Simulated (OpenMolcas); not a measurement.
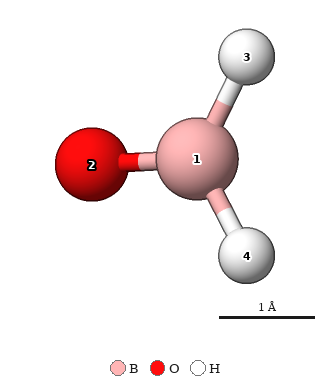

*The input geometry (ball-and-stick view, seen at a tilt; atoms are numbered from 1 in the order of the input).*

Bond lengths as drawn: B–H 1.21 Å and B–O 1.28 Å.

## Single-point calculation of BH₂O (charge +1)

- system: BH₂O, charge +1
- method: HF/STO-3G, RHF (OpenMolcas 26.06)

The geometry is that of the parent species in another charge or spin state. The geometry comes from this level: PBE0-D4/def2-TZVP.

The input
```
* BH2O Hartree-Fock
&GATEWAY
BASLIB=$CurrDir
COORD
4
angstrom
B       -0.001100      -0.010300      -0.015100
O        1.025300      -0.340800       0.676900
H       -1.052600      -0.587700       0.151600
H        0.083900       0.878500      -0.833600
BASIS=STO-3G
GROUP=NoSym
&SEWARD
&SCF
CHARGE=1
PRORBITALS=1 1
```

Run on 1 thread of Arm Neoverse V2, 24 GiB of memory available, shared host.

Run as:
```bash
export MOLCAS_MEM=1860
pymolcas step1.inp > step1.log
```

Log
```
--- Start Module: gateway ---

                                              &GATEWAY

                       available to each process: 1.9 GB of memory, 1 thread

 Basis Set     1 Label: B.STO-3G
 Basis set is read from library:.
 basistype.tbl is not found

 Basis Set     2 Label: O.STO-3G
 Basis set is read from library:.
 basistype.tbl is not found

 Basis Set     3 Label: H.STO-3G
 Basis set is read from library:.
 basistype.tbl is not found

++    Symmetry information:
      ---------------------

                    Character Table for C1

                             E
                    a        1  x, y, xy, Rz, z, xz, Ry, yz, Rx, I
--

++    Basis set information:
      ----------------------

      Basis set label: B.STO-3G.........

      Electronic valence basis set:
      ------------------
      Associated Effective Charge   5.000000 au
      Associated Actual Charge      5.000000 au
      Nuclear Model: Point charge

      Shell  nPrim  nBasis  Cartesian Spherical Contaminant
         s       6       2        X
         p       3       1        X

      Basis set label: O.STO-3G.........

      Electronic valence basis set:
      ------------------
      Associated Effective Charge   8.000000 au
      Associated Actual Charge      8.000000 au
      Nuclear Model: Point charge

      Shell  nPrim  nBasis  Cartesian Spherical Contaminant
         s       6       2        X
         p       3       1        X

      Basis set label: H.STO-3G.........

      Electronic valence basis set:
      ------------------
      Associated Effective Charge   1.000000 au
      Associated Actual Charge      1.000000 au
      Nuclear Model: Point charge

      Shell  nPrim  nBasis  Cartesian Spherical Contaminant
         s       3       1        X
--

++    Molecular structure info:
      -------------------------

                    ************************************************
                    **** Cartesian Coordinates / bohr, angstrom ****
                    ************************************************

     Center  Label                x              y              z                     x              y              z
        1      B1              -0.002079      -0.019464      -0.028535             -0.001100      -0.010300      -0.015100
        2      O2               1.937536      -0.644019       1.279156              1.025300      -0.340800       0.676900
        3      H3              -1.989126      -1.110592       0.286482             -1.052600      -0.587700       0.151600
        4      H4               0.158548       1.660124      -1.575276              0.083900       0.878500      -0.833600

                    ***************************************
                    *    InterNuclear Distances / bohr    *
                    ***************************************

               1 B1            2 O2            3 H3            4 H4
    1 B1       0.000000
    2 O2       2.421204        0.000000
    3 H3       2.288701        4.076980        0.000000
    4 H4       2.288936        4.076966        3.969322        0.000000

                    *******************************************
                    *    InterNuclear Distances / angstrom    *
                    *******************************************

               1 B1            2 O2            3 H3            4 H4
    1 B1       0.000000
    2 O2       1.281246        0.000000
    3 H3       1.211128        2.157445        0.000000
    4 H4       1.211253        2.157438        2.100475        0.000000

                    **************************************
                    *    Valence Bond Angles / degree    *
                    **************************************
                          Atom centers                 Phi
                      2 O2       1 B1       3 H3       119.88
                      2 O2       1 B1       4 H4       119.87
                      3 H3       1 B1       4 H4       120.25
--

            Nuclear Potential Energy             25.06618591 au

--- Stop Module: gateway /rc=_RC_ALL_IS_WELL_ ---

--- Start Module: seward ---

                                              &SEWARD

                       available to each process: 1.9 GB of memory, 1 thread

               SEWARD will generate:
                  Multipole Moment integrals up to order  2
                  Kinetic Energy integrals
                  Nuclear Attraction integrals (point charge)
                  One-Electron Hamiltonian integrals
                  Velocity integrals
                  Orbital angular momentum around (  1.0036  -0.3433   0.6495 )
                  Velocity quadrupole around (  1.0036  -0.3433   0.6495 )
                  Two-Electron Repulsion integrals

                   Integrals are discarded if absolute value <: 1.00E-14
                   Integral cutoff threshold is set to       <: 1.00E-16

            Nuclear Potential Energy             25.06618591 au

      Basis set specifications :
      Symmetry species         a
      Basis functions           12

--- Stop Module: seward /rc=_RC_ALL_IS_WELL_ ---

--- Start Module: scf ---

                                                &SCF

                       available to each process: 1.9 GB of memory, 1 thread

++    Input section:
      --------------

      Header of the integral files:

      Cartesian coordinates in angstrom:
      -----------------------------------------------------
      No.  Label        X            Y            Z
      -----------------------------------------------------
       1   B1        -0.00110000  -0.01030000  -0.01510000
       2   O2         1.02530000  -0.34080000   0.67690000
       3   H3        -1.05260000  -0.58770000   0.15160000
       4   H4         0.08390000   0.87850000  -0.83360000
      -----------------------------------------------------
      Nuclear repulsion energy =   25.06618591
--

++    Orbital specifications:
      -----------------------

      Symmetry species               1
                                     a
      Frozen orbitals                0
      Aufbau                         7
      Start temperature = 0.500
      End temperature   = 0.010
      Temperature Factor= 0.460
      Deleted orbitals               0
      Total number of orbitals      12
      Number of basis functions     12
--

      Molecular charge                           1.000

++    Optimization specifications:
      ----------------------------

      SCF Algorithm: Conventional
      Minimized density differences are used
      Number of density matrices in core                 5
      Maximum number of NDDO SCF iterations            400
      Maximum number of HF SCF iterations              400
      Threshold for SCF energy change             1.00E-09
      Threshold for density matrix                1.00E-04
      Threshold for Fock matrix                   1.50E-04
      Threshold for linear dependence             1.00E-09
      Threshold at which DIIS is turned on        1.50E-01
      Maximum depth in the DIIS procedure                5
      Maximum depth in the BFGS Hessian update          30
      Threshold at which QNR/C2DIIS is turned on  7.50E-02
      Threshold for Norm(delta) (QNR/C2DIIS)      1.00E-03
      All orbitals punched on: SCFORB
--

      Input vectors read from INPORB
      Orbital file label: *Guess orbitals

++ Convergence information
                                   SCF        iterations: Energy and convergence statistics

Iter     Tot. SCF        One-elec.       Two-elec.     Energy      Max Dij or  Max Fij      DNorm      TNorm      AccCon     Time
         Energy          Energy          Energy        Change      Delta Norm                                                in Sec.
   1   -95.452915800  -175.594901448    55.075799739   0.00E+00    9.11E-02*   2.34E-01*    5.88E+00   2.74E+01   None         0.
   2   -97.577787332  -183.112438778    60.468465538  -2.12E+00*   7.26E-01*   2.46E-01*    3.43E+00   2.86E+01   EDIIS        0.
   3   -97.444026775  -174.371905739    51.861693054   1.34E-01*   1.17E-01*   2.68E-01*    2.56E+00   2.65E+01   EDIIS        0.
   4   -98.746757161  -180.907091297    57.094148227  -1.30E+00*   4.50E-01*   1.37E-01*    1.45E+00   2.79E+01   EDIIS        0.
   5   -98.898371992  -178.650376114    54.685818213  -1.52E-01*   3.38E-01*   1.61E-01*    7.14E-01   2.74E+01   EDIIS        0.
   6   -98.922415731  -180.693814204    56.705212563  -2.40E-02*   1.76E-01*   7.70E-02*    4.36E-01   2.78E+01   EDIIS        0.
   7   -98.967517247  -179.464561048    55.430857892  -4.51E-02*   8.87E-02*   4.27E-02*    1.43E-01   2.75E+01   EDIIS        0.
   8   -98.972060864  -179.695370467    55.657123694  -4.54E-03*   7.88E-02*   2.09E-02*    2.80E-02   2.76E+01   EDIIS        0.

       Fermi aufbau procedure completed!
      nOcc=    7

   9   -98.973898912  -179.467407220    55.427322399  -1.84E-03*   2.81E-02*   1.37E-02*    1.17E-02   2.76E+01   c2DIIS       0.
  10   -98.974566824  -179.541267282    55.500514549  -6.68E-04*   1.23E-02*   5.90E-03*    3.00E-03   2.76E+01   QNRc2DIIS    0.
  11   -98.974825098  -179.496516249    55.455505242  -2.58E-04*   1.57E-02*   4.13E-03*    6.30E-04   2.76E+01   QNRc2DIIS    0.
  12   -98.974958894  -179.487473399    55.446328596  -1.34E-04*   1.22E-03*   7.52E-04*    4.37E-04   2.76E+01   QNRc2DIIS    0.
  13   -98.974960765  -179.484691820    55.443545145  -1.87E-06*   1.29E-04    4.60E-05     1.94E-04   2.76E+01   QNRc2DIIS    0.
  14   -98.974960783  -179.484390513    55.443243821  -1.82E-08*   1.55E-05    8.82E-06     9.27E-06   2.76E+01   QNRc2DIIS    0.
  15   -98.974960784  -179.484487992    55.443341300  -2.79E-10    4.06E-06    2.23E-06     4.02E-05   2.76E+01   QNRc2DIIS    0.

       Convergence after  15 Iterations
--

 *****************************************************************************************************************************
 *                                             SCF/KS-DFT Program, Final results                                             *
 *                                                       Final Results                                                       *
 *****************************************************************************************************************************

::    Total SCF energy                                -98.9749607835
      One-electron energy                            -179.4844879924
      Two-electron energy                              55.4433412997
      Nuclear repulsion energy                         25.0661859092
      Kinetic energy (interpolated)                    97.3208043106
      Virial theorem                                    1.0169969462
      Total spin, S(S+1)                                0.0000000000
      Total spin, S                                     0.0000000000
      Max non-diagonal density matrix element           0.0000069234
      Max non-diagonal Fock matrix element              0.0000011613

      All orbitals with orbital energies smaller than  E(LUMO)+0.5 are printed

++    Molecular orbitals:
      -------------------

      Title: SCF orbitals

      Molecular orbitals for symmetry species 1: a

          Orbital            1         2         3         4         5         6         7         8         9
          Energy          -20.9652   -7.8460   -1.7413   -1.0456   -0.9418   -0.8987   -0.8604   -0.3349   -0.0685
          Occ. No.          2.0000    2.0000    2.0000    2.0000    2.0000    2.0000    2.0000    0.0000    0.0000

--

++    Molecular charges:
      ------------------

      Mulliken charges per centre and basis function type
      ---------------------------------------------------

                B1      O2      H3      H4
      1s       2.9157  3.9265  0.7843  0.7843
      2px      0.6697  1.2876  0.0000  0.0000
      2pz      0.4790  1.4464  0.0000  0.0000
      2py      0.6013  1.1053  0.0000  0.0000
      Total    4.6657  7.7658  0.7843  0.7843

      N-E      0.3343  0.2342  0.2157  0.2157

      Total electronic charge=   14.000000

      Total            charge=    1.000000
--

++    Molecular properties:
      ---------------------

      Charge (e):
                      =    1.0000
      Dipole Moment (debye):
      Origin of the operator (angstrom)=    0.5311   -0.1816    0.3437
                   X= -1.8394E+00               Y=  5.9267E-01               Z= -1.2405E+00           Total=  2.2964E+00
      Center of Charge (angstrom)
                     X=    0.14809488               Y=   -0.05825708               Z=    0.08540733
      Quadrupole Moment (debye*angstrom):
      Origin of the operator (angstrom)=    0.5311   -0.1816    0.3437
                  XX= -7.2016E+00              XY=  4.2214E-01              XZ=  4.2218E-01              YY= -8.1095E+00
                  YZ= -1.1318E+00              ZZ= -8.2187E+00
      In traceless form (debye*angstrom)
                  XX=  9.6251E-01              XY=  6.3322E-01              XZ=  6.3327E-01              YY= -3.9940E-01
                  YZ= -1.6977E+00              ZZ= -5.6311E-01
--

--- Stop Module: scf /rc=_RC_ALL_IS_WELL_ ---

.##################.
.# Happy landing! #.
.##################.

    Timing: Wall=1.24 User=0.96 System=0.27
```

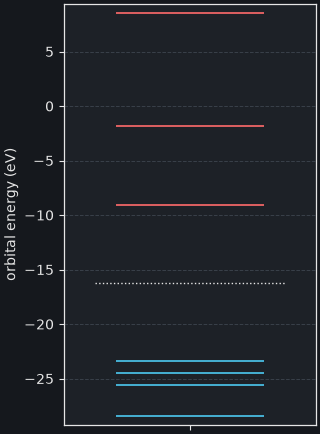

*Orbital energies near the frontier; the dotted line parts filled from empty levels, and levels within 0.02 eV of each other stand side by side.*

Highest filled −23.41 eV, lowest empty −9.11 eV, 14.30 eV apart.

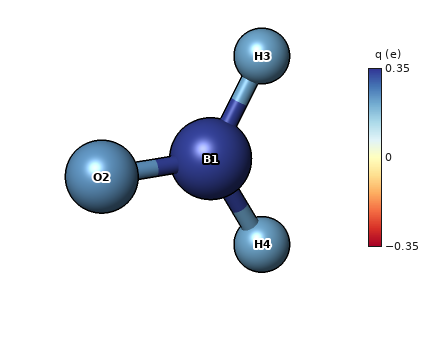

*Mulliken charges, as the colour of each atom (ball-and-stick view, seen at a tilt; atoms are numbered from 1 in the order of the input).*

By element: B +0.33, O +0.23 and H +0.22 e.

Results in brief

- outcome: converged
- total energy: −98.974961 hartree
- basis functions: 12
- HOMO: −23.41 eV
- LUMO: −9.11 eV
- wall time: 1.4 s
- peak memory: 0.37 GiB
